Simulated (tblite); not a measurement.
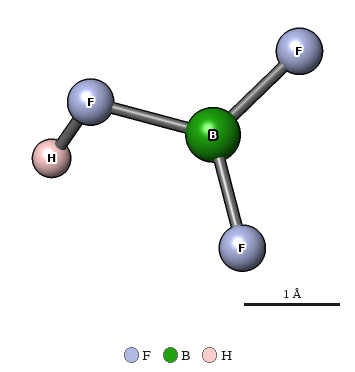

Fig. 1: The input geometry (ball-and-stick view, seen at a tilt). Bond lengths as drawn: B–F 1.30 to 1.34 Å and F–H 0.88 Å.

BHF3 (charge +1): geometry relaxation

BHF3, charge +1, SMILES FB(F)[FH+], computed with GFN2-xTB geometry optimisation, gas phase (tblite 0.8.0).

**Input file**
```
{"job": {"kind": "relax", "xc": "GFN2-xTB", "basis": "xTB"}, "charge": 1, "multiplicity": 1}
F      1.238200    -0.485000     0.012900
B     -0.006300     0.010600    -0.034400
F     -1.002600    -0.819500    -0.076000
F     -0.188100     1.312200     0.006500
H      1.720500    -0.129000    -0.628600
```

The first line tells a small driver script what to run in tblite; the rest is the geometry in Å.

Run on 1 CPU thread, shared host.

Launched with:
```bash
OMP_NUM_THREADS=1 python <driver script> task.json out
```

**What the program printed**
```
step      E/eV     max force
  0    -420.65081    5.752
  1    -421.06901    2.190
  2    -421.16679    1.303
  3    -421.26444    1.593
  4    -421.31251    1.023
  5    -421.34935    0.561
  6    -421.37117    0.578
  7    -421.39734    0.691
  8    -421.43472    0.909
  9    -421.47194    0.880
 10    -421.49717    0.412
 11    -421.50990    0.361
 12    -421.51588    0.330
 13    -421.51875    0.236
 14    -421.52207    0.170
 15    -421.52607    0.126
 16    -421.52668    0.106
 17    -421.52735    0.109
 18    -421.52791    0.114
 19    -421.52861    0.100
 20    -421.52897    0.043
 21    -421.52905    0.015
 22    -421.52906    0.014
 23    -421.52907    0.017
 24    -421.52911    0.028
 25    -421.52917    0.028
 26    -421.52928    0.036
 27    -421.52940    0.043
 28    -421.52949    0.041
 29    -421.52956    0.032
 30    -421.52965    0.025
 31    -421.52971    0.017
 32    -421.52973    0.010
 33    -421.52974    0.007
```

**Trajectory as extended XYZ (Å, eV, eV/Å), 34 frames, from step=0 to step=33**
```
5
Properties=species:S:1:pos:R:3:forces:R:3 step=0 energy=-420.65081
F     1.2382   -0.4850    0.0129   -1.1040  -2.2270   3.1540
B    -0.0063    0.0106   -0.0344   -4.7670   1.5560   0.7040
F    -1.0026   -0.8195   -0.0760    1.1930   0.7690   0.0120
F    -0.1881    1.3122    0.0065    0.6540  -1.8610  -0.1590
H     1.7205   -0.1290   -0.6286    4.0250   1.7630  -3.7120
5
Properties=species:S:1:pos:R:3:forces:R:3 step=1 energy=-421.06901
F     1.2224   -0.5168    0.0579    1.3760   0.8560  -1.4730
B    -0.0744    0.0329   -0.0243   -0.8010   0.3040   0.7070
F    -0.9855   -0.8085   -0.0758   -1.1420  -1.0090  -0.1090
F    -0.1787    1.2856    0.0042    0.2700   0.6380  -0.0880
H     1.7780   -0.1039   -0.6817    0.2980  -0.7890   0.9640
5
Properties=species:S:1:pos:R:3:forces:R:3 step=2 energy=-421.16679
F     1.2384   -0.5088    0.0433    0.5680   0.6640  -0.9670
B    -0.0907    0.0387   -0.0144   -0.8430  -0.2630   0.5520
F    -0.9985   -0.8204   -0.0772   -0.5080  -0.4480  -0.0300
F    -0.1745    1.2913    0.0029    0.1870   0.5650  -0.0500
H     1.7869   -0.1116   -0.6742    0.5960  -0.5180   0.4950
5
Properties=species:S:1:pos:R:3:forces:R:3 step=3 energy=-421.26444
F     1.2657   -0.4847    0.0065   -1.0760  -0.0400   0.4100
B    -0.1431    0.0355    0.0135    0.1000   0.9760   0.1730
F    -1.0217   -0.8417   -0.0790   -0.4250  -0.3740   0.0780
F    -0.1635    1.3113   -0.0001   -0.0080  -0.7650   0.0560
H     1.8243   -0.1311   -0.6606    1.4080   0.2030  -0.7170
5
Properties=species:S:1:pos:R:3:forces:R:3 step=4 energy=-421.31251
F     1.2630   -0.4759   -0.0028   -0.8170   0.1180   0.0660
B    -0.1616    0.0491    0.0268   -0.3740  -0.5690  -0.0630
F    -1.0377   -0.8562   -0.0788    0.3580   0.4710   0.2030
F    -0.1593    1.3084   -0.0006   -0.1470  -0.0120   0.0920
H     1.8573   -0.1362   -0.6644    0.9790  -0.0090  -0.2980
5
Properties=species:S:1:pos:R:3:forces:R:3 step=5 energy=-421.34935
F     1.2543   -0.4631   -0.0160   -0.3130   0.2550  -0.3890
B    -0.1883    0.0506    0.0394   -0.0050  -0.4390  -0.2220
F    -1.0489   -0.8633   -0.0754    0.2490   0.4220   0.2340
F    -0.1573    1.3093    0.0003   -0.2850   0.0020   0.1340
H     1.9019   -0.1442   -0.6679    0.3540  -0.2390   0.2430
5
Properties=species:S:1:pos:R:3:forces:R:3 step=6 energy=-421.37117
F     1.2444   -0.4491   -0.0338    0.0030   0.2100  -0.5380
B    -0.2045    0.0498    0.0447    0.3260  -0.1970  -0.2960
F    -1.0560   -0.8644   -0.0692    0.0310   0.2000   0.2250
F    -0.1610    1.3077    0.0033   -0.3730   0.0860   0.1580
H     1.9388   -0.1548   -0.6647    0.0130  -0.2980   0.4510
5
Properties=species:S:1:pos:R:3:forces:R:3 step=7 energy=-421.39734
F     1.2300   -0.4316   -0.0606    0.3260   0.0970  -0.6010
B    -0.2120    0.0472    0.0434    0.5440   0.1000  -0.3210
F    -1.0631   -0.8618   -0.0577   -0.1770  -0.0570   0.1970
F    -0.1732    1.3059    0.0100   -0.4200   0.1610   0.1690
H     1.9800   -0.1704   -0.6549   -0.2740  -0.3010   0.5550
5
Properties=species:S:1:pos:R:3:forces:R:3 step=8 energy=-421.43472
F     1.2105   -0.4092   -0.1035    0.6860  -0.0610  -0.5940
B    -0.2071    0.0430    0.0317    0.4870   0.3940  -0.2840
F    -1.0711   -0.8546   -0.0372   -0.2590  -0.2510   0.1570
F    -0.2002    1.3049    0.0233   -0.3890   0.1750   0.1590
H     2.0296   -0.1948   -0.6340   -0.5260  -0.2570   0.5610
5
Properties=species:S:1:pos:R:3:forces:R:3 step=9 energy=-421.47194
F     1.1986   -0.3925   -0.1493    0.7350  -0.1800  -0.4500
B    -0.1906    0.0409    0.0113    0.0510   0.5260  -0.1590
F    -1.0752   -0.8451   -0.0139   -0.0930  -0.2380   0.1060
F    -0.2345    1.3055    0.0394   -0.2380   0.0600   0.1120
H     2.0635   -0.2195   -0.6072   -0.4530  -0.1680   0.3910
5
Properties=species:S:1:pos:R:3:forces:R:3 step=10 energy=-421.49717
F     1.2011   -0.3838   -0.1896    0.2480  -0.2060  -0.1920
B    -0.1839    0.0460   -0.0052   -0.2660   0.3090  -0.0570
F    -1.0768   -0.8401    0.0050    0.1650  -0.1070   0.0510
F    -0.2627    1.3071    0.0529   -0.0890   0.0720   0.0640
H     2.0841   -0.2399   -0.5828   -0.0580  -0.0670   0.1330
5
Properties=species:S:1:pos:R:3:forces:R:3 step=11 energy=-421.50990
F     1.2026   -0.3723   -0.2370    0.1370  -0.1240  -0.1410
B    -0.1924    0.0553   -0.0161   -0.3090   0.0260  -0.0170
F    -1.0805   -0.8403    0.0248    0.3610   0.0180  -0.0020
F    -0.2896    1.3109    0.0668   -0.0030   0.1340   0.0370
H     2.1216   -0.2643   -0.5581   -0.1860  -0.0540   0.1220
5
Properties=species:S:1:pos:R:3:forces:R:3 step=12 energy=-421.51588
F     1.2087   -0.3726   -0.2600   -0.3240  -0.0610   0.0040
B    -0.2000    0.0631   -0.0228   -0.1150  -0.0090   0.0040
F    -1.0740   -0.8409    0.0333    0.2590  -0.0790  -0.0230
F    -0.3023    1.3150    0.0740    0.0550   0.1630   0.0120
H     2.1294   -0.2753   -0.5441    0.1250  -0.0140   0.0030
5
Properties=species:S:1:pos:R:3:forces:R:3 step=13 energy=-421.51875
F     1.2057   -0.3690   -0.2836   -0.1390   0.0140  -0.0350
B    -0.2065    0.0688   -0.0281   -0.0230   0.0470   0.0260
F    -1.0696   -0.8430    0.0420    0.2060  -0.1080  -0.0380
F    -0.3141    1.3201    0.0810    0.0900   0.0770  -0.0130
H     2.1462   -0.2876   -0.5309   -0.1350  -0.0300   0.0600
5
Properties=species:S:1:pos:R:3:forces:R:3 step=14 energy=-421.52207
F     1.2025   -0.3715   -0.2877   -0.1480   0.0480  -0.0250
B    -0.2099    0.0732   -0.0289    0.0750   0.0790   0.0220
F    -1.0608   -0.8472    0.0420    0.0920  -0.1400  -0.0270
F    -0.3138    1.3245    0.0821    0.0790   0.0420  -0.0180
H     2.1437   -0.2897   -0.5271   -0.0980  -0.0290   0.0480
5
Properties=species:S:1:pos:R:3:forces:R:3 step=15 energy=-421.52607
F     1.1923   -0.3762   -0.2912   -0.0700   0.1010  -0.0280
B    -0.2122    0.0815   -0.0300    0.1130   0.0260   0.0230
F    -1.0426   -0.8572    0.0401   -0.0350  -0.0730  -0.0070
F    -0.3099    1.3332    0.0827    0.0390  -0.0230  -0.0210
H     2.1341   -0.2919   -0.5212   -0.0470  -0.0310   0.0320
5
Properties=species:S:1:pos:R:3:forces:R:3 step=16 energy=-421.52668
F     1.1886   -0.3753   -0.2927   -0.0070   0.0990  -0.0370
B    -0.2105    0.0826   -0.0304    0.0610  -0.0130   0.0290
F    -1.0392   -0.8592    0.0401   -0.0250  -0.0250  -0.0050
F    -0.3092    1.3343    0.0828    0.0290  -0.0280  -0.0190
H     2.1320   -0.2931   -0.5194   -0.0580  -0.0320   0.0330
5
Properties=species:S:1:pos:R:3:forces:R:3 step=17 energy=-421.52735
F     1.1845   -0.3714   -0.2969    0.0630   0.0770  -0.0440
B    -0.2076    0.0829   -0.0308   -0.0230  -0.0550   0.0330
F    -1.0365   -0.8608    0.0411    0.0080   0.0290  -0.0050
F    -0.3093    1.3345    0.0831    0.0180  -0.0200  -0.0150
H     2.1307   -0.2959   -0.5161   -0.0650  -0.0310   0.0310
5
Properties=species:S:1:pos:R:3:forces:R:3 step=18 energy=-421.52791
F     1.1820   -0.3657   -0.3044    0.0930   0.0520  -0.0400
B    -0.2063    0.0830   -0.0311   -0.0690  -0.0720   0.0290
F    -1.0349   -0.8618    0.0431    0.0330   0.0540  -0.0060
F    -0.3109    1.3343    0.0840    0.0090  -0.0070  -0.0090
H     2.1318   -0.3005   -0.5114   -0.0660  -0.0280   0.0250
5
Properties=species:S:1:pos:R:3:forces:R:3 step=19 energy=-421.52861
F     1.1801   -0.3560   -0.3183    0.0900   0.0190  -0.0220
B    -0.2064    0.0834   -0.0311   -0.0790  -0.0590   0.0150
F    -1.0328   -0.8633    0.0469    0.0450   0.0530  -0.0050
F    -0.3142    1.3342    0.0859   -0.0020   0.0060   0.0000
H     2.1351   -0.3089   -0.5030   -0.0530  -0.0200   0.0130
5
Properties=species:S:1:pos:R:3:forces:R:3 step=20 energy=-421.52897
F     1.1801   -0.3494   -0.3290    0.0430   0.0050  -0.0020
B    -0.2080    0.0840   -0.0310   -0.0390  -0.0190  -0.0010
F    -1.0309   -0.8644    0.0497    0.0270   0.0220  -0.0020
F    -0.3170    1.3345    0.0875   -0.0080   0.0060   0.0040
H     2.1376   -0.3154   -0.4968   -0.0220  -0.0140   0.0000
5
Properties=species:S:1:pos:R:3:forces:R:3 step=21 energy=-421.52905
F     1.1804   -0.3468   -0.3343    0.0110   0.0060   0.0090
B    -0.2093    0.0848   -0.0314   -0.0060   0.0030  -0.0050
F    -1.0295   -0.8650    0.0512    0.0090   0.0020  -0.0010
F    -0.3188    1.3351    0.0885   -0.0080   0.0010   0.0030
H     2.1389   -0.3187   -0.4936   -0.0060  -0.0120  -0.0060
5
Properties=species:S:1:pos:R:3:forces:R:3 step=22 energy=-421.52906
F     1.1805   -0.3462   -0.3353   -0.0020   0.0070   0.0110
B    -0.2095    0.0851   -0.0316    0.0020   0.0070  -0.0050
F    -1.0289   -0.8652    0.0515    0.0030  -0.0040  -0.0010
F    -0.3193    1.3353    0.0888   -0.0070   0.0010   0.0030
H     2.1390   -0.3197   -0.4930    0.0040  -0.0110  -0.0080
5
Properties=species:S:1:pos:R:3:forces:R:3 step=23 energy=-421.52907
F     1.1805   -0.3451   -0.3369   -0.0060   0.0100   0.0130
B    -0.2099    0.0857   -0.0321    0.0090   0.0080  -0.0020
F    -1.0279   -0.8655    0.0520   -0.0020  -0.0080  -0.0020
F    -0.3204    1.3356    0.0894   -0.0060   0.0010   0.0010
H     2.1394   -0.3214   -0.4920    0.0050  -0.0110  -0.0090
5
Properties=species:S:1:pos:R:3:forces:R:3 step=24 energy=-421.52911
F     1.1808   -0.3433   -0.3378   -0.0220   0.0100   0.0140
B    -0.2101    0.0864   -0.0329    0.0160   0.0090   0.0030
F    -1.0266   -0.8659    0.0524   -0.0080  -0.0120  -0.0040
F    -0.3218    1.3360    0.0901   -0.0060   0.0030  -0.0020
H     2.1395   -0.3239   -0.4915    0.0210  -0.0100  -0.0120
5
Properties=species:S:1:pos:R:3:forces:R:3 step=25 energy=-421.52917
F     1.1812   -0.3393   -0.3390   -0.0230   0.0100   0.0120
B    -0.2106    0.0878   -0.0341    0.0200   0.0050   0.0140
F    -1.0242   -0.8668    0.0530   -0.0110  -0.0120  -0.0080
F    -0.3248    1.3368    0.0913   -0.0070   0.0050  -0.0060
H     2.1403   -0.3292   -0.4909    0.0200  -0.0080  -0.0120
5
Properties=species:S:1:pos:R:3:forces:R:3 step=26 energy=-421.52928
F     1.1822   -0.3328   -0.3374   -0.0230   0.0030   0.0060
B    -0.2110    0.0896   -0.0353    0.0190   0.0010   0.0300
F    -1.0211   -0.8682    0.0528   -0.0090  -0.0070  -0.0140
F    -0.3291    1.3378    0.0926   -0.0110   0.0090  -0.0100
H     2.1407   -0.3371   -0.4924    0.0240  -0.0060  -0.0110
5
Properties=species:S:1:pos:R:3:forces:R:3 step=27 energy=-421.52940
F     1.1837   -0.3256   -0.3333   -0.0050  -0.0060  -0.0040
B    -0.2113    0.0912   -0.0356    0.0150  -0.0020   0.0400
F    -1.0184   -0.8696    0.0514   -0.0010   0.0030  -0.0170
F    -0.3334    1.3389    0.0935   -0.0170   0.0100  -0.0130
H     2.1412   -0.3455   -0.4957    0.0080  -0.0040  -0.0060
5
Properties=species:S:1:pos:R:3:forces:R:3 step=28 energy=-421.52949
F     1.1853   -0.3209   -0.3270    0.0070  -0.0150  -0.0110
B    -0.2113    0.0921   -0.0345    0.0090   0.0000   0.0400
F    -1.0170   -0.8705    0.0490    0.0070   0.0100  -0.0170
F    -0.3363    1.3397    0.0933   -0.0220   0.0070  -0.0110
H     2.1410   -0.3510   -0.5005   -0.0010  -0.0030  -0.0020
5
Properties=species:S:1:pos:R:3:forces:R:3 step=29 energy=-421.52956
F     1.1867   -0.3182   -0.3222    0.0170  -0.0170  -0.0130
B    -0.2111    0.0927   -0.0328    0.0050   0.0040   0.0310
F    -1.0162   -0.8709    0.0468    0.0110   0.0140  -0.0130
F    -0.3385    1.3404    0.0928   -0.0220   0.0020  -0.0070
H     2.1408   -0.3546   -0.5042   -0.0120  -0.0020   0.0030
5
Properties=species:S:1:pos:R:3:forces:R:3 step=30 energy=-421.52965
F     1.1880   -0.3161   -0.3188    0.0180  -0.0130  -0.0110
B    -0.2107    0.0935   -0.0305    0.0030   0.0080   0.0140
F    -1.0149   -0.8711    0.0446    0.0110   0.0110  -0.0050
F    -0.3413    1.3412    0.0922   -0.0150  -0.0050  -0.0020
H     2.1407   -0.3582   -0.5073   -0.0160  -0.0010   0.0050
5
Properties=species:S:1:pos:R:3:forces:R:3 step=31 energy=-421.52971
F     1.1886   -0.3137   -0.3191    0.0150  -0.0050  -0.0060
B    -0.2103    0.0947   -0.0291    0.0030   0.0090   0.0000
F    -1.0129   -0.8714    0.0438    0.0050   0.0050   0.0000
F    -0.3448    1.3421    0.0924   -0.0070  -0.0080   0.0010
H     2.1411   -0.3624   -0.5077   -0.0160  -0.0010   0.0050
5
Properties=species:S:1:pos:R:3:forces:R:3 step=32 energy=-421.52973
F     1.1889   -0.3112   -0.3213    0.0080   0.0010  -0.0010
B    -0.2100    0.0959   -0.0288    0.0020   0.0050  -0.0050
F    -1.0107   -0.8717    0.0440    0.0000  -0.0010   0.0020
F    -0.3478    1.3427    0.0931    0.0000  -0.0050   0.0020
H     2.1414   -0.3664   -0.5066   -0.0100   0.0000   0.0030
5
Properties=species:S:1:pos:R:3:forces:R:3 step=33 energy=-421.52974
F     1.1891   -0.3085   -0.3227    0.0060   0.0020   0.0000
B    -0.2099    0.0968   -0.0292    0.0010   0.0010  -0.0030
F    -1.0090   -0.8722    0.0443   -0.0010  -0.0020   0.0010
F    -0.3500    1.3432    0.0937    0.0020  -0.0020   0.0010
H     2.1415   -0.3700   -0.5059   -0.0070   0.0000   0.0010
```

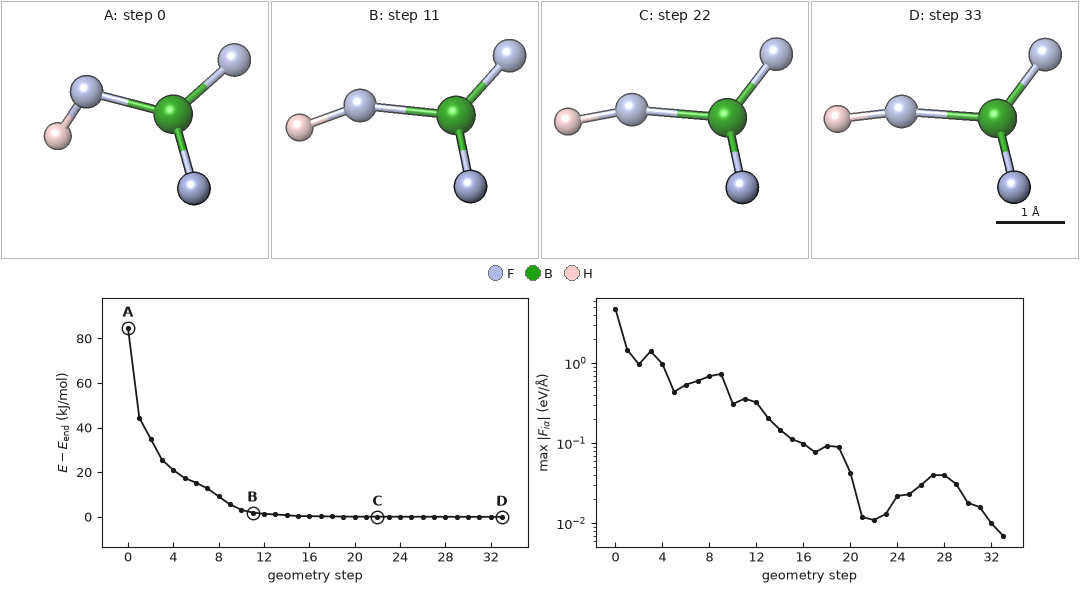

Fig. 2: Frames of the relaxation (ball-and-stick view, seen at a tilt) above the curves, on which the letters mark them (steps are counted from 0).

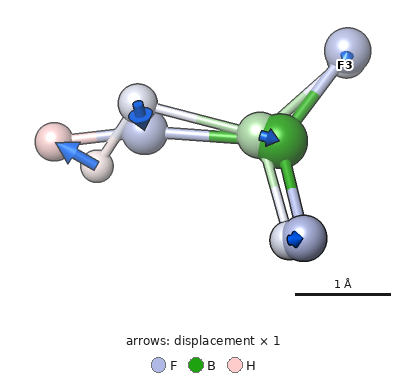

Fig. 3: Start (faint) and end (solid) with the displacements as blue arrows, at true length (ball-and-stick view, seen at a tilt). The two geometries are laid on each other by the best rigid fit. The energy falls by 84.8 kJ/mol in 33 geometry steps. The largest force component goes from 4.8 to 0.007 eV/Å. H5 moves most after the best rigid fit: 0.52 Å. Largest moves by element: H 0.52 Å, F 0.37 Å, B 0.22 Å. Among the contacts that change: F1–B2 1.340 → 1.486 Å, F1–H5 0.878 → 0.972 Å, B2–F4 1.315 → 1.260 Å, B2–F3 1.297 → 1.258 Å. Among the angles that change: B2–F1–H5 109.5° → 167.8°, F3–B2–F4 121.9° → 133.3°, F1–B2–F4 119.6° → 113.2°. (Atoms are counted from 1 in the order of the input.)

**Results in brief**

- outcome: converged
- total energy: −421.5297 eV
- peak memory: 0.3 GiB

The GFN2-xTB geometry optimisation behind this (5 atoms in its input) took 0.18 s on one thread of Arm Neoverse N1. The machine was shared, so the time is rough.
